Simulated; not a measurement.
This input was run:

```
crystal:
  lattice:
    - [3.1292246443, 0.0, 0.0]
    - [-1.5646123222, 2.7099880361, 0.0]
    - [0.0, 0.0, 34.0]
  atoms:
    - { symbol: Hf, position: [0.3333333333, 0.6666666667, 0.5418289598] }
    - { symbol: Hf, position: [0.6666666667, 0.3333333333, 0.4581710402] }
    - { symbol: "N", position: [0.0, 0.0, 0.5] }
    - { symbol: O, position: [0.0, 0.0, 0.5740001799] }
    - { symbol: O, position: [0.0, 0.0, 0.4259998201] }
  periodic: [true, true, false]
basis:
  ecutwfc: 420
kpoints:
  mp_grid: { grid: [12, 12, 1] }
  band_path:
    path:
      - [0, 0, 0]
      - [0.5, 0, 0]
      - [0.3333333333333, 0.3333333333333, 0]
      - [0, 0, 0]
    npoints: 8
hamiltonian:
  xc: pbe
  dispersion: d3bj
scf:
  occupations: { method: gaussian, width: 0.1 }
output:
  forces: true
  stress: true
  eigenvalues: true
  write_density: true
  write_potential: true
  elf: true
  volumetric_format: npy
efield:
  axis: 3
  amplitude: -0.2
```

Command:
```bash
dft run input.yaml --threads 1 --pin off --max-ram 2560MiB --backend cpu --events-out ev --progress --plain --runs-dir out
```

What will the band structure look like? The path is Γ–M–K–Γ.

A metal: 1 band crosses the Fermi level along this path. Bands cross the Fermi level on every line of the path. At Γ the nearest levels lie 1.79 eV below and 1.86 eV above the Fermi level.

The electron count is odd and the run has no spin polarisation, so a magnetic state may lie lower. Spin-orbit coupling is left out, which matters for Hf.

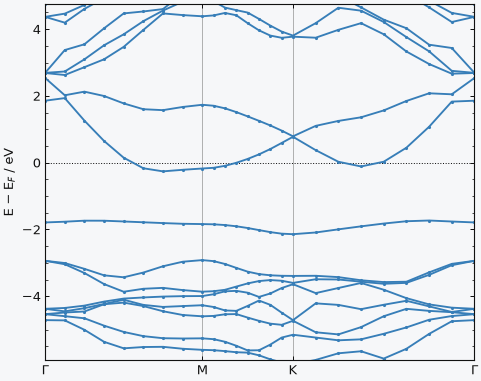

Band structure. Energies are counted from the Fermi level.

Run time: the PBE+D3(BJ) single point behind this (5 atoms in its input) took 50 s (wall time) on one thread of Arm Neoverse V2, with a peak memory of 0.57 GiB. The host was shared, so the time is rough. The program was a development build.
